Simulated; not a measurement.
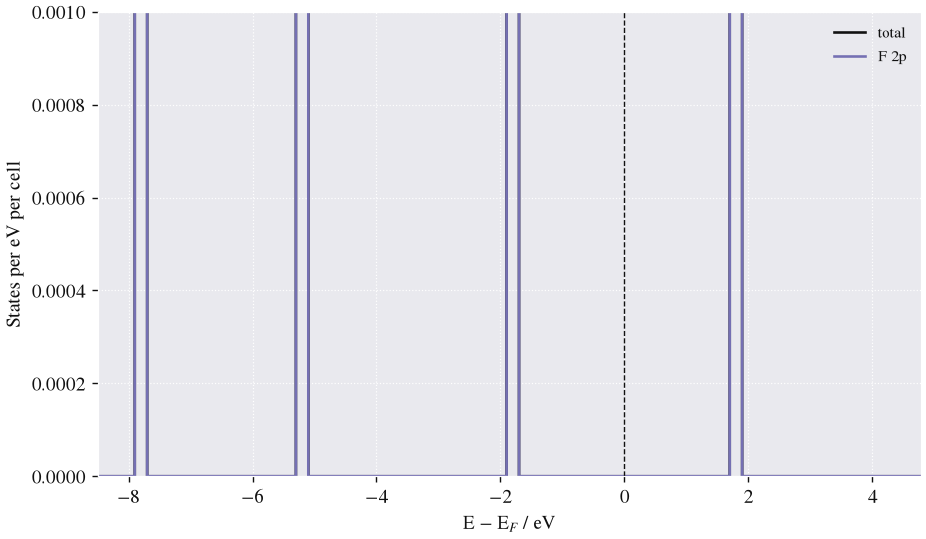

Write a caption that states what the plot shows.

Density of states of F (molecule), 2 atoms in the cell, molecule type. DFT PBE, spin-orbit coupling, plane waves, PAW, one k point, Γ. Energies are counted from the Fermi level. The partial curves are projected on Löwdin-orthogonalised atomic shells.

There is a gap; over the k points computed it is 3.58 eV. By projected weight, the top eV of the valence band is F 2p almost alone; the bottom eV of the conduction band is F 2p almost alone.

Run time: a run of the calculation behind this (2 atoms in its input, 2 SCF iterations) needed 7.8 s of wall time on 4 threads (processor not recorded). The program was a development build.
